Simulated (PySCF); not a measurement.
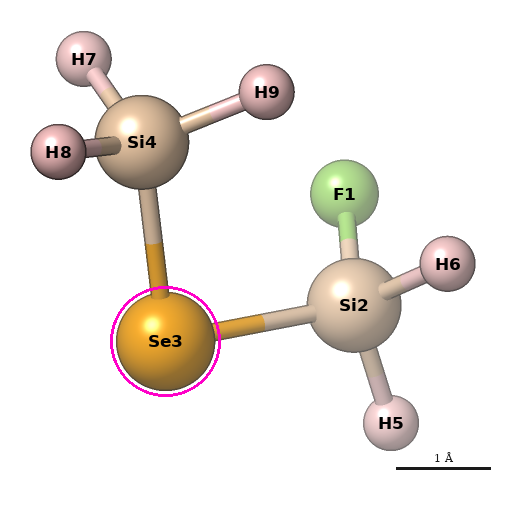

Orthographic view. Distant atoms are faded towards the background colour. Computed geometry: PBE0-D3(BJ)/def2-SVP optimisation. No frequency run is at hand to confirm it as a minimum.

Question: Which atoms are bonded to the circled atom?

Answer: The circled atom is Se3; it is bonded to Si2, Si4.

Question: Which atom is nearest the viewer?

Answer: H8, 2.1 Å in front of the mean position.

Question: Which two atoms are farthest apart in space?

Answer: H5 and H8, 5.85 Å.

Question: Of Si2 and H6, which is nearer the viewer?

Answer: H6; the bond to Si2 points away from the viewer, so it looks shorter than its 1.49 Å.

The PBE0-D3(BJ)/def2-SVP geometry optimisation behind this (9 atoms in its input) took 55 s of wall time on one thread (processor not recorded).
